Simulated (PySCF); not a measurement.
## Electronic structure of C₃H₈GeS₂ (SMILES CC(=S)[CH2][GeH2][SH]) in real space

Input file:

```
{"job": {"kind": "uv", "xc": "wB97X-D", "basis": "def2-SVPD", "nstates": 8, "ntriplets": 3}, "charge": 0, "multiplicity": 1}
C      1.852481     0.424651     0.175445
C      0.698223    -0.217297     0.859257
S      0.262349     0.194272     2.377335
C     -0.096748    -1.177562     0.079787
Ge    -1.783536    -0.235509    -0.514525
S     -1.309542     1.624287    -1.599162
H      2.288960     1.203130     0.796261
H      2.613995    -0.324249    -0.046665
H      1.528173     0.851504    -0.777030
H      0.441929    -1.552291    -0.790858
H     -0.430653    -2.011202     0.695101
H     -2.618457     0.085088     0.697664
H     -2.550285    -1.119887    -1.469088
H     -0.897568     2.254591    -0.505690
```

Command:

```sh
OMP_NUM_THREADS=1 python probes_run.py task.json out
```

Geometry: GFN2-xTB.

Method: wB97X-D/def2-SVPD, SCF density, gas phase (PySCF).

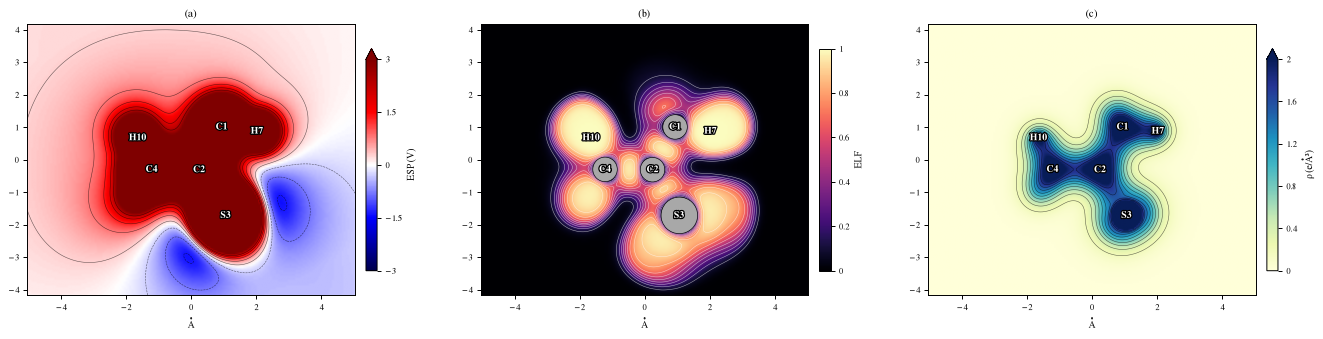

Figure 1. (a) electrostatic potential; (b) ELF; (c) total electron density on the plane of atoms C2, C1 and H7. Grey discs cover the atomic cores in the ELF map.

### What do the fields say about this system?

The section cuts through C, S and H sites.
C–C (1.47 Å): the density is about 1.8 e/Å³ at the midpoint; the ELF peaks at about 0.95 between the atoms, as expected for localised, covalent bonding.
C–S (1.63 Å): ρ at the midpoint is about 1.6 e/Å³; the ELF peaks at about 0.90 between the atoms, as expected for a covalent bond.
C–H (1.09 Å): ρ is about 2 e/Å³ halfway; the ELF climbs to about 1 towards the hydrogen, as it does in any bond to H (a covalent bond by its length).
The ELF also peaks beside S3, away from the bonds: lone-pair regions.
In this plane, outside the dense part of the molecule, the potential is most negative (−1.4 V) near S3.

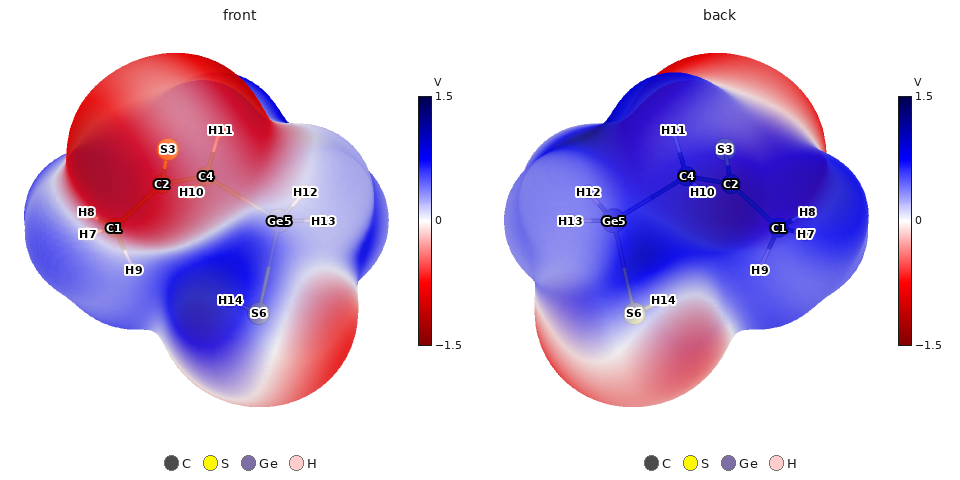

Figure 2. The molecular electrostatic potential painted on the density surface at 0.001 e/bohr³, seen from the front and from behind; red is negative and blue positive.

### Where is the surface potential most negative and most positive?

The most negative region (about −1.0 V) lies over S3, the most positive (about +1.1 V) over Ge5.

Timing: the TDDFT wB97X-D/def2-SVPD run behind this (14 atoms in its input) needed 96 s (wall time) on one thread of Arm Neoverse N1, with a peak memory of 1 GiB. The host was shared, so the time is rough.
